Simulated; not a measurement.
# CH5AgO (SMILES [CH3][Ag-][OH2+]) at MP2/def2-SVPD (core potential)

Aim: the vertical electron affinity of CH5AgO at MP2/def2-SVPD (core potential), from 2 runs. 

Program for the calculation: unnamed code.

16 further runs of the same task are left out: 16 set aside as unsound or not needed. Runs told in other sessions of the task aren't counted.

### Step 1. The molecule

CH5AgO: 8 atoms, total charge 0, spin state singlet. SMILES: `[CH3][Ag-][OH2+]`. Geometry: relaxed at PBE0-D4/def2-TZVP. This is one conformer, not always the lowest.

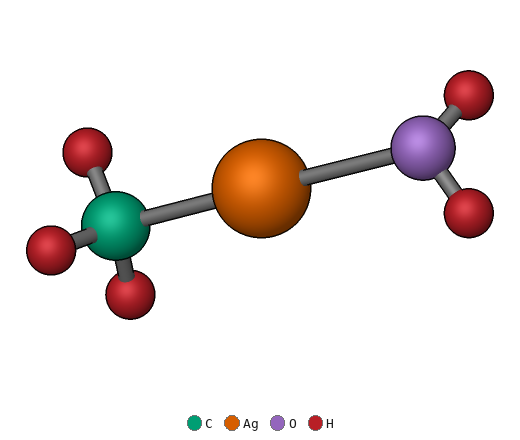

Viewed from a chosen angle; carbon teal, silver orange, oxygen purple, hydrogen red.

### Step 2. The energy at MP2/def2-SVPD (core potential)

The input, in.yaml:

```yaml
basis:
  gaussian: {orbitals: def2-SVPD}
crystal:
  periodic: [false, false, false]
  atoms:
    - {symbol: C, position_ang: [-0.982700, 1.495400, -0.424800]}
    - {symbol: Ag, position_ang: [0.182000, -0.107000, 0.147200]}
    - {symbol: O, position_ang: [1.451400, -1.886900, 0.757600]}
    - {symbol: H, position_ang: [-0.451800, 2.085500, -1.174000]}
    - {symbol: H, position_ang: [-1.923600, 1.139400, -0.847900]}
    - {symbol: H, position_ang: [-1.192200, 2.121700, 0.444300]}
    - {symbol: H, position_ang: [0.922300, -2.630400, 1.061400]}
    - {symbol: H, position_ang: [1.994700, -2.217700, 0.036200]}
correlation: {method: mp2, frozen_orbitals: {Ag: 0, C: 1, H: 0, O: 1}}
accuracy: high
```

The run is started by

```console
$ dft run in.yaml --threads 1 --pin off --max-ram 2610MiB --events-out events.jsonl --progress --plain --runs-dir runs
```

The log of the run:

```text
Warning: RAYON_NUM_THREADS=1 ignored (pool sized by the plan → 1); use --threads N
Functional definition: HF
  name "HF"
  exchange = exact_x
  correlation = 0
2378 factors; integrals over basis functions are off by at most 3.0e-9 eV
mean field evaluation 1: about -7115.2219 eV, gradient 4.0e1 eV
mean field evaluation 2: about -7115.3529 eV, gradient 4.0e1 eV
mean field evaluation 4: about -7118.8835 eV, gradient 2.8e0 eV
mean field evaluation 8: about -7118.9260 eV, gradient 3.0e-1 eV
mean field evaluation 16: about -7118.9268 eV, gradient 2.8e-8 eV
mean field -7118.92677585 eV, -261.6157336305 hartree, gradient 1.3e-8 eV, S^2 0.000000; 0 other end points of the search recorded, 0 dependent functions left out
2 core orbitals not correlated: weight in the atoms' cores, before any rotation towards them, 1.000 or more for the frozen orbitals, at most 0.000 for the correlated occupied ones
reference -7118.92677585 eV, -261.6157336305 hartree; 17, 17 occupied and 98, 98 virtual orbitals, 2378 factors
second order -20.64256214 eV of doubles, -0.00000000 eV of singles
Total energy: -7139.56933799 eV, -262.3743337972 hartree
```

Wall time 3.6 s (1 thread of Intel Xeon 6975P-C (Granite Rapids), shared host); peak memory 0.38 GiB.

### Step 3. The doublet anion at the same level

The input, input.yaml:

```yaml
crystal:
  periodic: [false, false, false]
  atoms:
    - {symbol: C, position_ang: [-0.982700, 1.495400, -0.424800]}
    - {symbol: Ag, position_ang: [0.182000, -0.107000, 0.147200]}
    - {symbol: O, position_ang: [1.451400, -1.886900, 0.757600]}
    - {symbol: H, position_ang: [-0.451800, 2.085500, -1.174000]}
    - {symbol: H, position_ang: [-1.923600, 1.139400, -0.847900]}
    - {symbol: H, position_ang: [-1.192200, 2.121700, 0.444300]}
    - {symbol: H, position_ang: [0.922300, -2.630400, 1.061400]}
    - {symbol: H, position_ang: [1.994700, -2.217700, 0.036200]}
basis:
  gaussian: {orbitals: def2-SVPD}
magnetization: {spin_polarized: true, initial_magnetization: 1}
total_charge: -1
accuracy: high
correlation: {method: mp2, frozen_orbitals: {Ag: 0, C: 1, H: 0, O: 1}}
```

The run is started by

```console
$ dft run input.yaml --threads 1 --pin off --max-ram 2610MiB --events-out events.jsonl --progress --plain --runs-dir runs
```

The log of the run:

```text
Warning: RAYON_NUM_THREADS=1 ignored (pool sized by the plan → 1); use --threads N
[... 4 set-up lines as earlier in the session ...]
2380 factors; integrals over basis functions are off by at most 3.0e-9 eV
mean field evaluation 1: about -7115.5519 eV, gradient 1.6e1 eV
mean field evaluation 2: about -7115.7033 eV, gradient 1.6e1 eV
mean field evaluation 4: about -7117.8413 eV, gradient 2.7e0 eV
mean field evaluation 8: about -7118.0066 eV, gradient 5.6e-1 eV
mean field evaluation 16: about -7118.0307 eV, gradient 1.3e-4 eV
mean field evaluation 32: about -7117.2735 eV, gradient 3.1e0 eV
mean field -7118.03069542 eV, -261.5828032820 hartree, gradient 2.3e-8 eV, S^2 0.752801; 6 other end points of the search recorded, 0 dependent functions left out
2 core orbitals not correlated: weight in the atoms' cores, before any rotation towards them, 1.000 or more for the frozen orbitals, at most 0.000 for the correlated occupied ones
reference -7118.03069542 eV, -261.5828032820 hartree; 18, 17 occupied and 97, 98 virtual orbitals, 2380 factors
second order -21.01942080 eV of doubles, -0.00000000 eV of singles
Total energy: -7139.05011621 eV, -262.3552527488 hartree
```

Run time: 6.3 s. Hardware: 1 thread of Intel Xeon 6975P-C (Granite Rapids), shared host; peak memory 0.45 GiB.

### Step 4. Outcome

At MP2/def2-SVPD (core potential), 2 core orbitals frozen:

| quantity | value |
| --- | --- |
| singlet CH5AgO: total energy | -262.37433 Eh |
| singlet CH5AgO: correlation energy (2 core orbitals frozen) | -758.6 mEh |
| doublet anion: total energy | -262.35525 Eh |
| doublet anion: correlation energy (2 core orbitals frozen) | -772.4 mEh |
| doublet anion: ⟨S²⟩ of the reference determinant | 0.753 |
| vertical electron affinity (to the doublet anion) | -0.519 eV |

In words: The anion lies 0.52 eV (12.0 kcal/mol) above the neutral: the electron isn't bound at this level, and such a value depends on the basis.
